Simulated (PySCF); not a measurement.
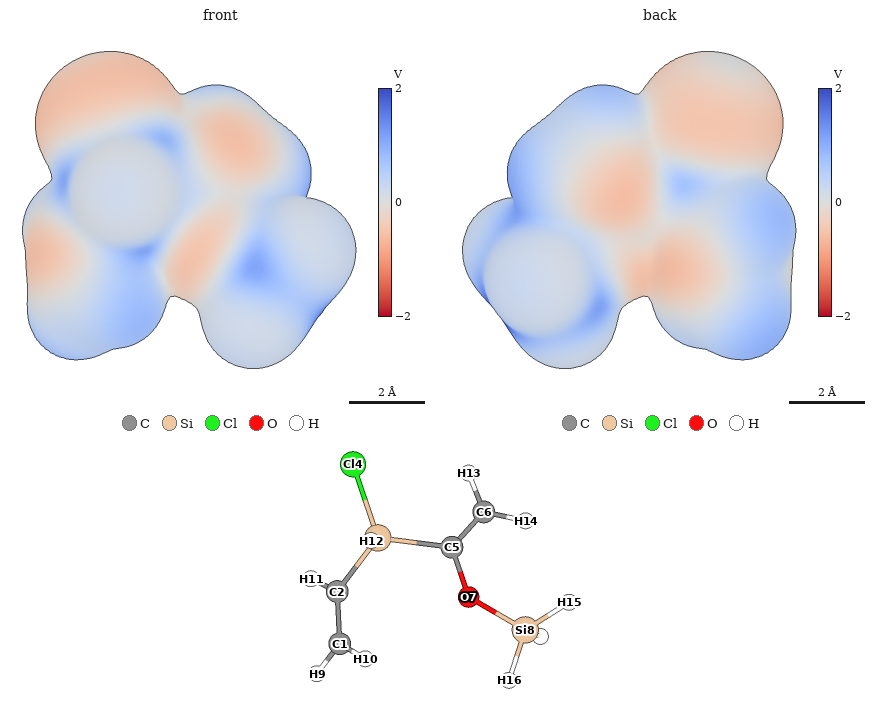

C4H9ClOSi2. The molecular electrostatic potential painted on the density surface at 0.002 e/bohr³, seen from the front and from behind; the colour scale runs from red (negative) to blue (positive). The bare structure is drawn below in the same view.

Geometry: GFN2-xTB.

The calculation used PySCF, wB97X-D/def2-SVPD, SCF density, gas phase.

```yaml
atoms:
  - { symbol: C, position_ang: [2.3656, 1.2843, -0.0872] }
  - { symbol: C, position_ang: [2.2461, 0.0044, -0.4082] }
  - { symbol: Si, position_ang: [1.2138, -1.2331, 0.5708] }
  - { symbol: Cl, position_ang: [1.5358, -3.0866, -0.1776] }
  - { symbol: C, position_ang: [-0.6193, -0.7877, 0.3710] }
  - { symbol: C, position_ang: [-1.5698, -1.5481, -0.1566] }
  - { symbol: O, position_ang: [-0.8395, 0.4671, 0.8433] }
  - { symbol: Si, position_ang: [-2.1470, 1.4328, 0.8891] }
  - { symbol: H, position_ang: [2.9464, 1.9765, -0.6773] }
  - { symbol: H, position_ang: [1.8814, 1.6972, 0.7821] }
  - { symbol: H, position_ang: [2.7537, -0.3546, -1.2969] }
  - { symbol: H, position_ang: [1.5652, -1.2348, 1.9925] }
  - { symbol: H, position_ang: [-1.3429, -2.5341, -0.5167] }
  - { symbol: H, position_ang: [-2.5898, -1.2091, -0.2395] }
  - { symbol: H, position_ang: [-3.2055, 0.8497, 1.7160] }
  - { symbol: H, position_ang: [-1.5328, 2.6064, 1.4912] }
  - { symbol: H, position_ang: [-2.6683, 1.6817, -0.4563] }
```

Question: Which sites attract a positive test charge, and which a negative one?

Answer: A positive charge is drawn to the negative regions and a negative charge to the positive ones. The most negative region (about −0.6 V, or −14 kcal/mol for a unit charge) lies over the C, Cl and O atoms, the most positive (about +1.6 V, or +37 kcal/mol for a unit charge) over Si8.

Run time: the TDDFT wB97X-D/def2-SVPD run behind this (17 atoms in its input) needed 79 s on one thread of Arm Neoverse V2, with a peak memory of 1.1 GiB. The host was shared, so the time is rough.
